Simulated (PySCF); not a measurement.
# [Br3]-: relaxation and vibrations of the singlet

Where does singlet [Br3]- go from a bent start, is the end point a minimum, and what are its modes, charges and moments?

Method: B3LYP, basis Br def2-SVPD, no relativity, density fitting; program: PySCF 2.14.0.

**1. Starting geometry**

3 atoms, charge -1, spin multiplicity 1.

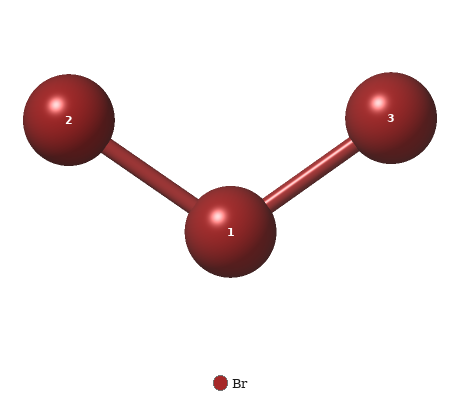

Start geometry, drawn with bromine red; atoms are numbered from 1 in the order of the file.

```xyz
3
charge -1 multiplicity 1
Br    0.0000    0.0000   -0.8719
Br    1.8677    0.0000    0.4359
Br   -1.8677    0.0000    0.4359
```

**2. Relaxing the singlet from the bent start**

The steps below are one call of a driver around PySCF. For each, scf.py gives the equivalent set-up of the SCF; relaxations use the driver's own optimiser. Before each start the driver seeks the lowest SCF state from one or more starting densities and follows internal instabilities, so scf.py alone need not reach the same state.

The program finds C2v symmetry in the start, which this walk keeps. Threshold on the gradient: 0.0003 Eh/bohr, with a further test on the energy change.

scf.py reads:

```python
from pyscf import gto, scf, dft
mol = gto.M(atom='''
Br     0.000000     0.000000    -0.871867
Br     1.867700    -0.000000     0.435933
Br    -1.867700     0.000000     0.435933''',
    basis={'Br': 'def2-SVPD'},
    charge=-1, spin=0)
mf = dft.RKS(mol, xc='B3LYP')
mf.grids.atom_grid = (50, 194)
aux = {'Br': 'def2-universal-JKFIT'}
mf = mf.density_fit(auxbasis=aux)
mf.kernel()
```

Steps of the walk:

```
step   energy (Eh)  change (kJ/mol)  largest symmetric gradient (Eh/bohr)
   0  -7721.616675             0.00                               0.11236
   1  -7721.683391          -175.16                               0.04960
   2  -7721.707957          -239.66                               0.02641
   3  -7721.726559          -288.50                               0.01887
   4  -7721.735619          -312.29                               0.02018
   5  -7721.739287          -321.92                               0.01764
   6  -7721.743136          -332.02                               0.01444
   7  -7721.750012          -350.07                               0.01233
   8  -7721.754576          -362.06                               0.00397
   9  -7721.754842          -362.76                               0.00133
  10  -7721.754868          -362.82                               0.00007
```

The walk needed 43 s of wall time on 4 threads, shared host.

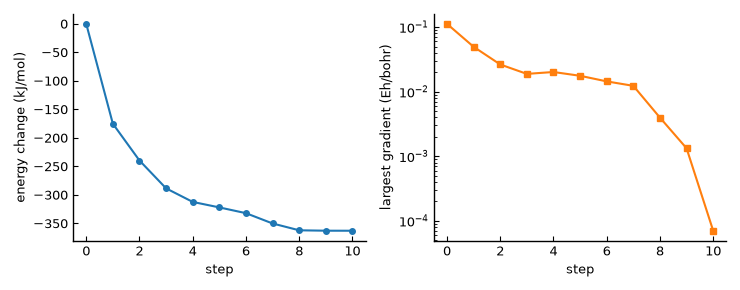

How energy and gradient fall.

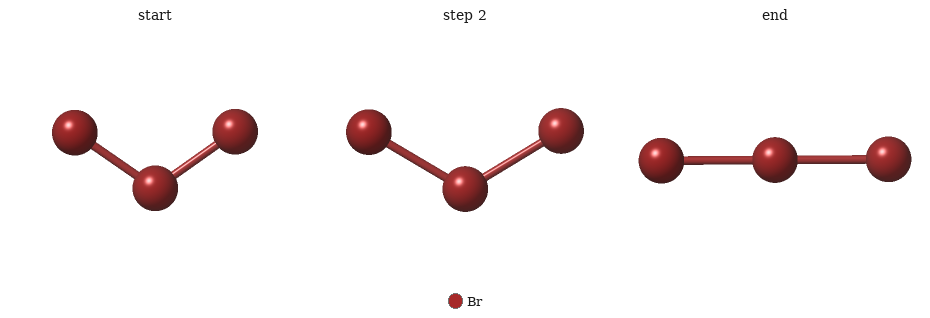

The geometry along the walk, at one scale.

After 10 steps and 362.8 kJ/mol it ends at D∞h: Br–Br 2.645 Å (×2); Br–Br–Br 180.0°.

**3. Frequencies**

On the finer grid the gradient is checked again; gradients at displacements of ±0.01 bohr then give force constants and infrared intensities.

scf.py, as its differences from that of step 2:

```diff
@@ -3,3 +3,3 @@
-Br     0.000000     0.000000    -0.871867
-Br     1.867700    -0.000000     0.435933
-Br    -1.867700     0.000000     0.435933''',
+Br     0.000000     0.000000     0.000000
+Br     2.644406     0.000000     0.000000
+Br    -2.644406     0.000000     0.000000''',
@@ -9 +9 @@
-mf.grids.atom_grid = (50, 194)
+mf.grids.atom_grid = (75, 302)
```

The driver hands on the density of the step before, so the log starts near convergence.

Log of the central SCF (cycles and frontier levels):

```text
init E= -7721.755035987
  HOMO = -0.105852319823094  LUMO = 0.0239109664921129  gap/eV = 3.53104
cycle= 1 E= -7721.75503598637  delta_E= 6.33e-10  |g|= 4.79e-05  |ddm|= 0.000105
  HOMO = -0.105849823195427  LUMO = 0.0239156471476916  gap/eV = 3.53110
cycle= 2 E= -7721.75503598315  delta_E= 3.21e-09  |g|= 0.000107  |ddm|= 0.000242
  HOMO = -0.105851012423983  LUMO = 0.023913312522013  gap/eV = 3.53107
cycle= 3 E= -7721.75503598713  delta_E= -3.97e-09  |g|= 1.21e-05  |ddm|= 0.00018
  HOMO = -0.105851286875012  LUMO = 0.0239128138297371  gap/eV = 3.53106
cycle= 4 E= -7721.75503598718  delta_E= -4.91e-11  |g|= 4.83e-07  |ddm|= 1.78e-05
  HOMO = -0.105851363935212  LUMO = 0.0239127263068042  gap/eV = 3.53106
Extra cycle  E= -7721.75503598713  delta_E= 5.09e-11  |g|= 5.07e-07  |ddm|= 1.1e-06
converged SCF energy = -7721.75503598713
```

The whole step took 40 s.

Geometry: D∞h; Br–Br 2.644 Å (×2); Br–Br–Br 180.0°.

Modes, for the most abundant isotopes:

```tsv
symmetry	ω (cm⁻¹)	IR (km/mol)	type
πu	84	0.5	bend
σg+	147	0.0	stretch
σu+	181	165	stretch
```

All wavenumbers are real: a minimum.

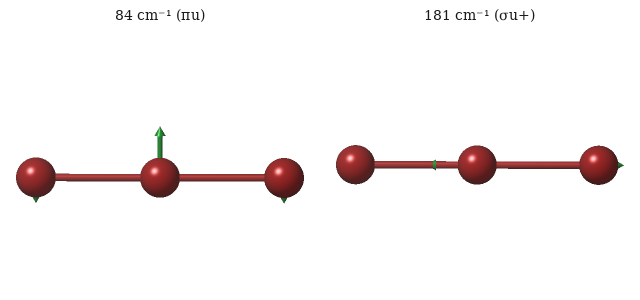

Displacements of 2 of the modes, as arrows (one member where a mode is degenerate).

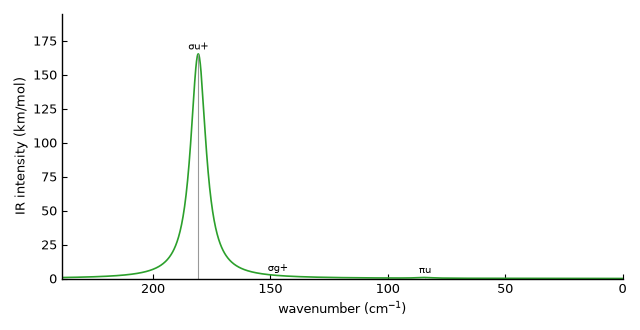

The harmonic infrared spectrum (widths in cm⁻¹). Lines are broadened to a width of 8 cm⁻¹ (Lorentzian).

Properties at this point:

* Dipole moment about the centre of mass: 0.00 D
* Highest occupied level: -2.88 eV
* Lowest empty level: 0.65 eV
* Rotational constants: 0.01527 cm⁻¹
* Zero-point energy: 3.0 kJ/mol
* Principal polarisabilities: 68.8, 68.8, 224.1 bohr³
* Principal traceless quadrupole moments about the centre of mass: -29.26, 14.63, 14.63 D Å
* Entropy at 298.15 K and 1 bar: 311.5 J/(mol K)
* Heat capacity Cp at 298.15 K: 61.3 J/(mol K)
* Enthalpy at 298.15 K above 0 K: 15.95 kJ/mol
* Rotational symmetry number: 2

Populations by atom (charges in e):

| atom | Mulliken | Löwdin | polar tensor | Mayer order to Br1 |
| --- | --- | --- | --- | --- |
| Br1 | 0.07 | -0.23 | 0.74 | – |
| Br2,3 | -0.54 | -0.39 | -0.87 | 0.49 |

Outer orbital energies (eV). occupied: -6.50, -4.65, -4.65, -3.55, -3.55, -3.36, -2.88, -2.88; empty: 0.65, 3.61, 3.94, 4.56.

Mulliken populations on Br1: s 7.89, p 16.91, d 10.13.

**4. What came out**

```
                            quantity                                value
                             minimum                         singlet, D∞h
                            geometry  Br–Br 2.644 Å (×2); Br–Br–Br 180.0°
                  wavenumbers (cm⁻¹)        84 (πu), 147 (σg+), 181 (σu+)
      dipole moment (centre of mass)                               0.00 D
highest occupied, lowest empty level                       -2.88, 0.65 eV
          polar-tensor charge of Br1                              +0.74 e
                   zero-point energy                           3.0 kJ/mol
                 entropy at 298.15 K                      311.5 J/(mol K)
```

**Reading.** The bent start (C2v) ends in a minimum of D∞h symmetry. In the infrared the band at 181 cm⁻¹ (σu+, stretch) leads. Only this shape and spin were tried, so other structures or states may lie lower. Take wavenumbers under 90 cm⁻¹ as rough.

The search up to here took 85 s.
